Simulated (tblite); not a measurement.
# C$_{2}$H$_{9}$FOSi$_{2}$: geometry relaxation

System: C$_{2}$H$_{9}$FOSi$_{2}$.
Method: GFN2-xTB, R-SCC (tblite 0.8.0).

The geometry: force field.

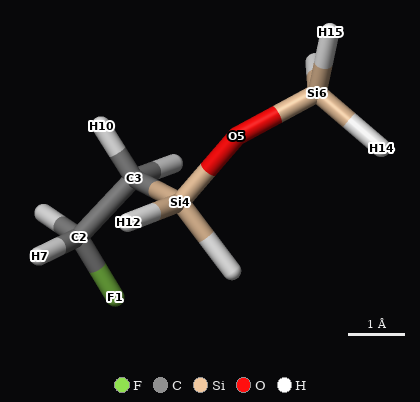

**Figure 1.** The input geometry (stick view, seen at a tilt; atoms are numbered from 1 in the order of the input). Bond lengths as drawn: C–C 1.53 Å, C–F 1.35 Å, C–H 1.10 to 1.13 Å, C–Si 1.79 Å, H–Si 1.44 to 1.56 Å and O–Si 1.67 to 1.68 Å.

Summary

```json
{"quantity": "outcome", "value": "converged"}
{"quantity": "total energy", "value": "−21.239588 hartree"}
{"quantity": "largest force", "value": "0.019 eV/Å"}
{"quantity": "dipole moment", "value": "1.95 D"}
{"quantity": "hardware", "value": "1 thread of Intel Xeon @ 2.70GHz, 189 GiB of memory available, shared host"}
{"quantity": "wall time", "value": "1.4 s"}
{"quantity": "peak memory", "value": "0.11 GiB"}
```

Remarks

Settings chosen away from the usual ones: optimiser.

Input (job.py)
```python
import json
import numpy as np
from ase.io import read
from tblite.ase import TBLite
from ase.units import kcal, mol as mol_
from ase.units import Debye
from ase.optimize import LBFGS

mol = read("geom.xyz")
start = mol.get_positions()

mol.calc = TBLite(method="GFN2-xTB", multiplicity=1, verbosity=0)
opt = LBFGS(mol, trajectory="opt.traj", logfile="-")
done = opt.run(fmax=0.02, steps=300)
print("converged:", done, "after", opt.nsteps, "steps")
print(f"E: {mol.get_potential_energy() / (kcal / mol_):.6f} kcal/mol")
print(f"Dipole: {np.linalg.norm(mol.get_dipole_moment()) / Debye:.4f} D")
print("Charges:", np.round(mol.get_charges(), 4))
print("Final positions (angstrom):")
for a in mol:
    print(f"{a.symbol:<2} {a.x:12.6f} {a.y:12.6f} {a.z:12.6f}")
print(f"largest displacement {np.linalg.norm(mol.positions - start, axis=1).max():.4f} angstrom")
json.dump(dict(energy=mol.get_potential_energy(), forces=mol.get_forces().tolist(), dipole=mol.get_dipole_moment().tolist(), charges=mol.get_charges().tolist(),
               symbols=mol.get_chemical_symbols(), start=start.tolist(), final=mol.positions.tolist(), success=bool(done)), open("results.json", "w"))
```

File geom.xyz
```
15

F      0.635600    -2.727000     1.252700
C      1.562400    -1.848200     0.803900
C      0.944400    -0.464200     0.562200
Si    -0.126300    -0.347900    -0.870500
O     -0.736300     1.176500    -1.164100
Si    -1.776400     2.299700    -0.477900
H      2.034600    -2.273800    -0.095600
H      2.372500    -1.792300     1.576800
H      0.452700    -0.131600     1.524000
H      1.797000     0.245500     0.431900
H     -1.384700    -1.236700    -0.632900
H      0.524200    -0.817500    -2.068300
H     -1.419400     2.568600     0.911000
H     -3.185000     1.762400    -0.484200
H     -1.717200     3.535800    -1.239800
```

Launched with:
```bash
python job.py
```

Output
```
Step     Time          Energy          fmax
LBFGS:    0 19:44:54     -577.465210        4.110071
LBFGS:    1 19:44:54     -577.764781        1.224120
LBFGS:    2 19:44:54     -577.812284        0.428721
LBFGS:    3 19:44:54     -577.833777        0.345216
LBFGS:    4 19:44:54     -577.849479        0.422324
LBFGS:    5 19:44:54     -577.871943        0.372081
LBFGS:    6 19:44:54     -577.884603        0.411354
LBFGS:    7 19:44:54     -577.899958        0.261605
LBFGS:    8 19:44:54     -577.910858        0.264703
LBFGS:    9 19:44:54     -577.917867        0.193709
LBFGS:   10 19:44:54     -577.922261        0.161752
LBFGS:   11 19:44:54     -577.925859        0.161993
LBFGS:   12 19:44:54     -577.929407        0.169629
LBFGS:   13 19:44:54     -577.932530        0.136168
LBFGS:   14 19:44:54     -577.934322        0.092989
LBFGS:   15 19:44:54     -577.935397        0.080506
LBFGS:   16 19:44:54     -577.936534        0.083606
LBFGS:   17 19:44:54     -577.938028        0.094800
LBFGS:   18 19:44:54     -577.939603        0.098203
LBFGS:   19 19:44:54     -577.940789        0.113076
LBFGS:   20 19:44:54     -577.941613        0.115811
LBFGS:   21 19:44:54     -577.942475        0.103486
LBFGS:   22 19:44:54     -577.943734        0.100563
LBFGS:   23 19:44:54     -577.945321        0.117580
LBFGS:   24 19:44:54     -577.946793        0.083219
LBFGS:   25 19:44:54     -577.947832        0.089784
LBFGS:   26 19:44:54     -577.948752        0.094999
LBFGS:   27 19:44:54     -577.949981        0.104257
LBFGS:   28 19:44:54     -577.951387        0.098152
LBFGS:   29 19:44:54     -577.952548        0.080588
LBFGS:   30 19:44:54     -577.953381        0.089514
LBFGS:   31 19:44:54     -577.954135        0.095508
LBFGS:   32 19:44:54     -577.954964        0.080157
LBFGS:   33 19:44:54     -577.955740        0.067880
LBFGS:   34 19:44:54     -577.956247        0.039980
LBFGS:   35 19:44:54     -577.956555        0.052413
LBFGS:   36 19:44:54     -577.956879        0.064212
LBFGS:   37 19:44:54     -577.957320        0.060559
LBFGS:   38 19:44:54     -577.957736        0.040946
LBFGS:   39 19:44:54     -577.957993        0.036305
LBFGS:   40 19:44:54     -577.958138        0.031997
LBFGS:   41 19:44:54     -577.958265        0.033970
LBFGS:   42 19:44:54     -577.958414        0.043784
LBFGS:   43 19:44:54     -577.958546        0.036553
LBFGS:   44 19:44:54     -577.958629        0.018599
converged: True after 44 steps
E: -13328.042714 kcal/mol
Dipole: 1.9542 D
Charges: [-0.2667  0.1074 -0.1715  0.5387 -0.4522  0.5138  0.0328  0.0435  0.0401
  0.0322 -0.0652 -0.0777 -0.0946 -0.093  -0.0877]
Final positions (angstrom):
F      0.619605    -2.745568     1.091716
C      1.607934    -1.827318     0.815221
C      1.011509    -0.451952     0.588518
Si    -0.249833    -0.430409    -0.843408
O     -0.933729     1.037549    -0.879541
Si    -1.828759     2.317370    -0.445658
H      2.123723    -2.195765    -0.077272
H      2.290301    -1.850530     1.673053
H      0.535615    -0.120686     1.513657
H      1.832953     0.236950     0.389085
H     -1.300563    -1.424205    -0.646033
H      0.436100    -0.552583    -2.131851
H     -1.449660     2.691403     0.917255
H     -3.231932     1.915517    -0.516640
H     -1.485164     3.349526    -1.418900
largest displacement 0.3732 angstrom
```

Trajectory as extended XYZ (Å, eV, eV/Å), 7 of the 45 frames kept, from step=0 to step=44
```
15
Properties=species:S:1:pos:R:3:forces:R:3 step=0 energy=-577.46521
F     0.6356   -2.7270    1.2527   -0.2647  -0.2871   0.0626
C     1.5624   -1.8482    0.8039    0.9244   0.6801   0.1979
C     0.9444   -0.4642    0.5622    2.1264   0.5551   2.8950
Si   -0.1263   -0.3479   -0.8705   -3.6756   0.0436  -1.8387
O    -0.7363    1.1765   -1.1641   -0.2401  -0.0200   0.8251
Si   -1.7764    2.2997   -0.4779   -0.2139  -0.9819  -0.3237
H     2.0346   -2.2738   -0.0956   -0.3454   0.1033  -0.0018
H     2.3725   -1.7923    1.5768   -0.5839  -0.0334  -0.2495
H     0.4527   -0.1316    1.5240    0.3705  -0.3999  -0.8905
H     1.7970    0.2455    0.4319   -0.3684  -0.4286   0.1639
H    -1.3847   -1.2367   -0.6329    0.9308   0.6468  -0.1691
H     0.5242   -0.8175   -2.0683    0.2296   0.1562  -0.4128
H    -1.4194    2.5686    0.9110    0.1745  -0.0864   0.0615
H    -3.1850    1.7624   -0.4842    0.7199   0.1307  -0.0860
H    -1.7172    3.5358   -1.2398    0.2159  -0.0786  -0.2339
15
Properties=species:S:1:pos:R:3:forces:R:3 step=7 energy=-577.89996
F     0.6332   -2.7094    1.2386   -0.1389   0.0202   0.0011
C     1.5862   -1.8117    0.8160    0.0245  -0.1139  -0.0171
C     0.9828   -0.4398    0.5795    0.1105  -0.0609   0.2291
Si   -0.2283   -0.3707   -0.8878   -0.1230  -0.1514   0.1550
O    -0.7809    1.1491   -1.0574    0.0798  -0.0104  -0.0569
Si   -1.7866    2.2831   -0.4649   -0.0363  -0.1163  -0.0089
H     1.9882   -2.2301   -0.1092    0.1686  -0.0187  -0.0243
H     2.3510   -1.8086    1.6081   -0.0586   0.0614  -0.1718
H     0.4819   -0.1574    1.5028   -0.1113   0.1476   0.0875
H     1.8139    0.2539    0.4512   -0.0261   0.0549  -0.0827
H    -1.3932   -1.2243   -0.6423    0.0908  -0.0067  -0.0234
H     0.5006   -0.7230   -2.1014   -0.0342   0.1365  -0.1368
H    -1.3835    2.5372    0.9060    0.0542   0.0750   0.2226
H    -3.1337    1.7346   -0.5147   -0.1289  -0.0335  -0.0115
H    -1.6536    3.4664   -1.2954    0.1290   0.0163  -0.1619
15
Properties=species:S:1:pos:R:3:forces:R:3 step=15 energy=-577.93540
F     0.6078   -2.6967    1.2136    0.0188  -0.0322  -0.0071
C     1.5814   -1.8103    0.8127    0.0172  -0.0274   0.0141
C     0.9802   -0.4344    0.5992    0.0458  -0.0274  -0.0011
Si   -0.2372   -0.3890   -0.8651   -0.0222  -0.0336   0.0141
O    -0.7802    1.1301   -1.0220   -0.0017   0.0054  -0.0097
Si   -1.7848    2.2672   -0.4481   -0.0206   0.0169  -0.0133
H     2.0099   -2.2210   -0.1074   -0.0294   0.0405  -0.0236
H     2.3484   -1.8167    1.5965   -0.0533   0.0078   0.0493
H     0.4832   -0.1271    1.5220    0.0117  -0.0219  -0.0172
H     1.8006    0.2642    0.4371    0.0148   0.0308  -0.0289
H    -1.3872   -1.2604   -0.6427    0.0431  -0.0545   0.0105
H     0.4568   -0.6294   -2.1269    0.0247  -0.0180  -0.0364
H    -1.3796    2.5490    0.9266   -0.0428   0.0488   0.0477
H    -3.1398    1.7282   -0.5217   -0.0375   0.0258   0.0378
H    -1.5815    3.3953   -1.3447    0.0315   0.0390  -0.0361
15
Properties=species:S:1:pos:R:3:forces:R:3 step=22 energy=-577.94373
F     0.6080   -2.7118    1.1939    0.0267   0.0435  -0.0566
C     1.5818   -1.8141    0.8135    0.0160   0.0365   0.0021
C     0.9826   -0.4354    0.5945    0.0679  -0.0452   0.0588
Si   -0.2387   -0.3986   -0.8662    0.0545   0.0211   0.0097
O    -0.7938    1.1188   -1.0039   -0.0663  -0.0112   0.0400
Si   -1.7874    2.2762   -0.4479   -0.0180   0.0458   0.0048
H     2.0205   -2.2071   -0.1111    0.0060  -0.0009   0.0820
H     2.3288   -1.8222    1.6186   -0.0351   0.0020  -0.0653
H     0.4921   -0.1246    1.5209    0.0143   0.0014  -0.0658
H     1.8012    0.2660    0.4180   -0.0257  -0.0613   0.0264
H    -1.3501   -1.3103   -0.6354   -0.0541  -0.0465  -0.0007
H     0.4501   -0.6159   -2.1373    0.0140  -0.0135  -0.0036
H    -1.4194    2.5868    0.9351    0.0112   0.0154  -0.0277
H    -3.1534    1.7577   -0.4973    0.0009   0.0269  -0.0242
H    -1.5442    3.3838   -1.3662   -0.0120  -0.0140   0.0200
15
Properties=species:S:1:pos:R:3:forces:R:3 step=29 energy=-577.95255
F     0.6016   -2.7189    1.1344    0.0212  -0.0288   0.0595
C     1.5902   -1.8169    0.8147    0.0010  -0.0064  -0.0325
C     0.9990   -0.4424    0.5870   -0.0176   0.0413  -0.0129
Si   -0.2406   -0.4188   -0.8595    0.0111   0.0073  -0.0248
O    -0.8640    1.0760   -0.9356   -0.0029  -0.0208   0.0059
Si   -1.8064    2.3015   -0.4417    0.0080  -0.0264   0.0083
H     2.0655   -2.2005   -0.0913    0.0560  -0.0132  -0.0564
H     2.3114   -1.8291    1.6394   -0.0416  -0.0442   0.0525
H     0.5022   -0.1148    1.5013    0.0098  -0.0157   0.0427
H     1.8231    0.2481    0.4122    0.0129   0.0304  -0.0314
H    -1.3149   -1.3827   -0.6373    0.0004   0.0254  -0.0138
H     0.4477   -0.5996   -2.1418   -0.0310   0.0272   0.0496
H    -1.4476    2.6555    0.9340    0.0213  -0.0031  -0.0345
H    -3.1852    1.8225   -0.4969   -0.0271   0.0426  -0.0269
H    -1.5039    3.3695   -1.3898   -0.0215  -0.0155   0.0146
15
Properties=species:S:1:pos:R:3:forces:R:3 step=37 energy=-577.95732
F     0.6095   -2.7331    1.0977   -0.0163  -0.0384  -0.0019
C     1.6027   -1.8237    0.8138   -0.0028  -0.0054   0.0028
C     1.0130   -0.4481    0.5845   -0.0315   0.0282  -0.0085
Si   -0.2446   -0.4313   -0.8468   -0.0004   0.0031  -0.0428
O    -0.9219    1.0396   -0.8822   -0.0024  -0.0059   0.0010
Si   -1.8250    2.3103   -0.4391    0.0108   0.0106   0.0013
H     2.1124   -2.1952   -0.0795    0.0202  -0.0118  -0.0293
H     2.2872   -1.8495    1.6675    0.0456   0.0092   0.0387
H     0.5268   -0.1164    1.5029    0.0011  -0.0044   0.0373
H     1.8324    0.2446    0.3935    0.0175  -0.0076  -0.0077
H    -1.2937   -1.4248   -0.6462   -0.0133   0.0054   0.0065
H     0.4360   -0.5647   -2.1383   -0.0111   0.0162   0.0332
H    -1.4515    2.7002    0.9215   -0.0033  -0.0266  -0.0012
H    -3.2231    1.8959   -0.5133   -0.0145   0.0046   0.0040
H    -1.4819    3.3456   -1.4066    0.0004   0.0227  -0.0334
15
Properties=species:S:1:pos:R:3:forces:R:3 step=44 energy=-577.95863
F     0.6196   -2.7456    1.0917   -0.0017  -0.0094   0.0030
C     1.6079   -1.8273    0.8152   -0.0055  -0.0096   0.0002
C     1.0115   -0.4520    0.5885   -0.0015  -0.0107  -0.0102
Si   -0.2498   -0.4304   -0.8434   -0.0036  -0.0026   0.0174
O    -0.9337    1.0375   -0.8795    0.0003  -0.0036  -0.0062
Si   -1.8288    2.3174   -0.4457    0.0008  -0.0085   0.0008
H     2.1237   -2.1958   -0.0773    0.0042   0.0180  -0.0019
H     2.2903   -1.8505    1.6730    0.0062   0.0054  -0.0082
H     0.5356   -0.1207    1.5137   -0.0002  -0.0053  -0.0147
H     1.8330    0.2369    0.3891   -0.0051   0.0017   0.0104
H    -1.3006   -1.4242   -0.6460    0.0071   0.0130   0.0022
H     0.4361   -0.5526   -2.1319   -0.0046   0.0017   0.0135
H    -1.4497    2.6914    0.9173   -0.0050   0.0071  -0.0030
H    -3.2319    1.9155   -0.5166    0.0039   0.0044  -0.0013
H    -1.4852    3.3495   -1.4189    0.0049  -0.0017  -0.0020
```

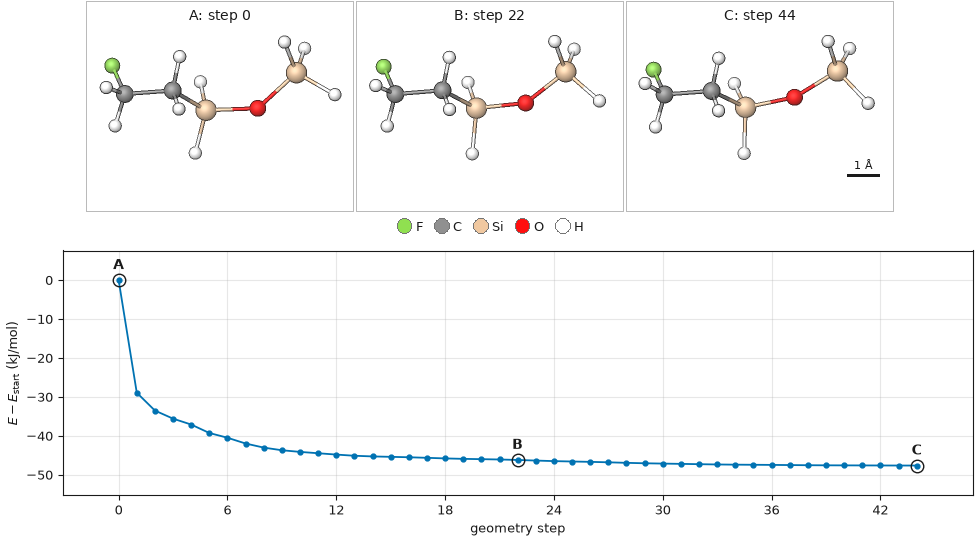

**Figure 2.** Frames of the relaxation (ball-and-stick view, seen at a tilt) above the curves, on which the letters mark them (steps are counted from 0).

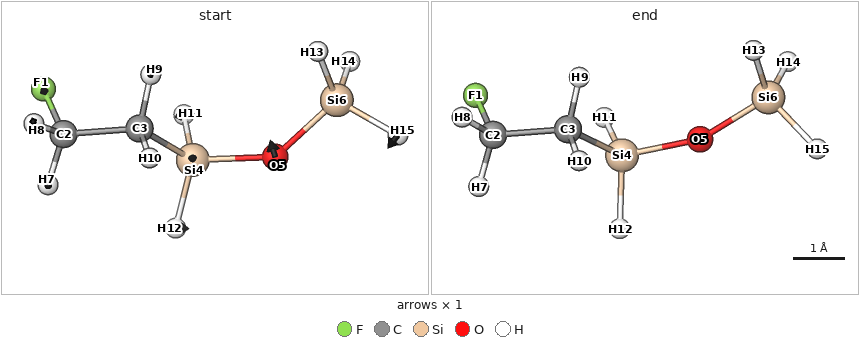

**Figure 3.** Before (left) and after (right) the relaxation, at one scale (ball-and-stick view, seen at a tilt). The black arrows give the displacements, at true length. O5 moves most after the best rigid fit: 0.37 Å. Largest moves by element: O 0.37 Å, H 0.35 Å, F 0.16 Å, Si 0.15 Å, C 0.07 Å. Among the contacts that change: C3–Si4 1.792 → 1.908 Å, Si4–H11 1.559 → 1.460 Å, O5–Si6 1.678 → 1.621 Å, Si4–O5 1.668 → 1.620 Å. Among the angles that change: Si4–O5–Si6 140.1° → 160.5°, C3–Si4–O5 114.7° → 107.8°, H11–Si4–H12 107.8° → 113.5°. The energy falls by 47.6 kJ/mol in 44 geometry steps. The largest force component goes from 3.7 to 0.018 eV/Å. (Atoms are counted from 1 in the order of the input.)

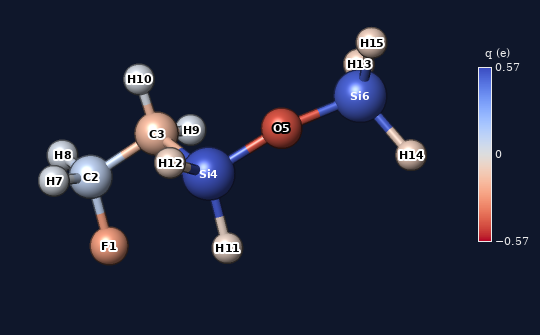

**Figure 4.** Mulliken charges, as the colour of each atom (ball-and-stick view, seen at a tilt; atoms are numbered from 1 in the order of the input). By element: F −0.27, C −0.17 to +0.11, Si +0.51 to +0.54, O −0.45 and H −0.09 to +0.04 e.
